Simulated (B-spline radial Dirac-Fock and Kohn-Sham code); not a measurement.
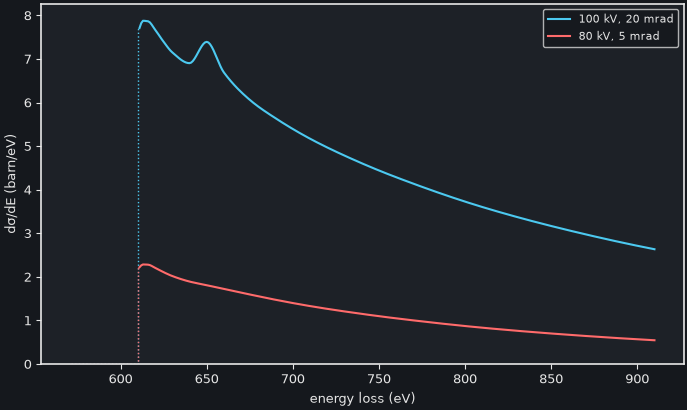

Fig. 1. Energy-differential cross section of an inner-shell edge in electron energy loss, for the beam voltage and collection angle in the key. It refers to neutral oganesson, O3 (5p3/2) edge at 610.0 eV (a computed orbital energy). Computed with a B-spline radial atomic code: the first Born approximation on oscillator strengths in a Dirac–Hartree–Slater potential with a Latter tail, continuum alone (no white lines or fine structure).

The spectrum shows an edge that is largest at threshold, dips and rises to a second, lower hump: 7.7 b/eV just above threshold, 7.9 b/eV at most and 2.6 b/eV 300 eV higher, for 100 kV, 20 mrad. Integrated over the first 100 eV that is 655 b. For 80 kV, 5 mrad the peak is 2.3 b/eV.
